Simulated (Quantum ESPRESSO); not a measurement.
# Band gap under strain: Hf₂CF₂ MXene monolayer

Runs of a Hf₂CF₂ MXene monolayer, by PBE in Quantum ESPRESSO; each point is a run of its own. Spin–orbit coupling is left out.

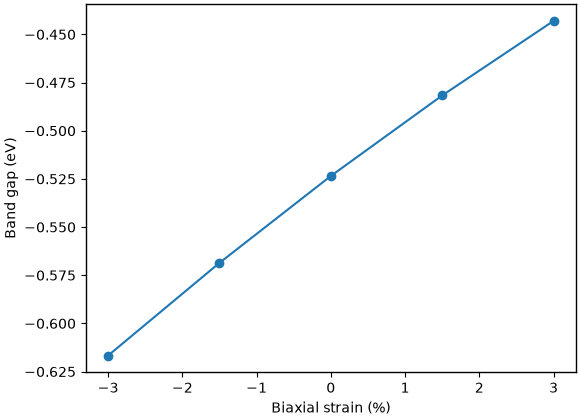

The gap is −0.52 eV in the starting cell, from which the strain counts, −0.62 eV at −3 % and −0.44 eV at +3 %. The gaps are taken between the mesh's k-points, so a finer mesh can make them a little smaller.

Unless a measurement is named, the values are calculated.

Cost of the run (Quantum ESPRESSO, whole script of 5 runs, PBE, Hf2CF2, k-mesh 12×12×1, cutoff 74 Ry): 10 min of wall time on 4 MPI ranks of Arm Neoverse V2, shared host.

[This study's Quantum ESPRESSO runs used version 7.5.]
